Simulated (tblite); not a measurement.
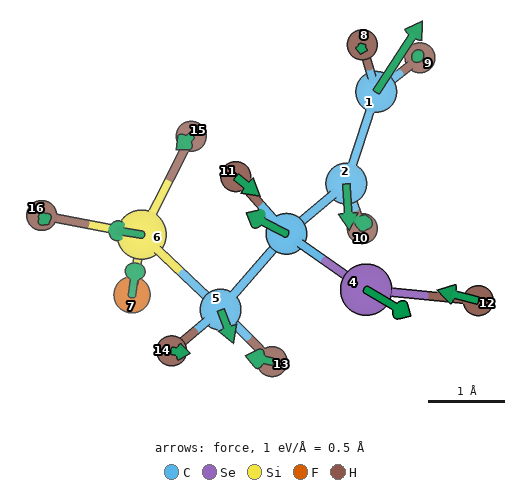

Starting geometry of C$_{4}$H$_{9}$FSeSi with the computed forces as green arrows. Style: ball-and-stick. Shown from a free direction.

All numbers below come from tblite, GFN2-xTB geometry optimisation, gas phase. 

Question: Is this structure relaxed? If not, where do the atoms go?

Answer: It isn't relaxed: the largest force vector, on a C atom, is 2.39 eV/Å. The final displacements have little in common with the starting forces (cosine between the two patterns 0.24). An H atom moves most after the best rigid fit: 1.22 Å. Largest moves by element: H 1.22 Å, F 1.06 Å, C 0.36 Å, Se 0.17 Å, Si 0.11 Å. Among the contacts that change: C–Se 1.920 → 2.024 Å, H–Se 1.548 → 1.448 Å, F–Si 1.685 → 1.611 Å, C–Si 1.867 → 1.901 Å. Bond angles that change, for instance: C–Se–H 113.1° → 94.2°, H–Si–H 107.2° → 114.6°, C–C–C 106.0° → 113.2°. Among other motions, groups turn about C–Se by about 45°, C–Si by about 40°, C–C by about 25°. After 151 geometry steps the energy has fallen by 0.849 eV.

Timing: the GFN2-xTB geometry optimisation behind this (16 atoms in its input) needed 1.8 s on one thread of Arm Neoverse N1, with a peak memory of 0.18 GiB. The host was shared with other jobs.
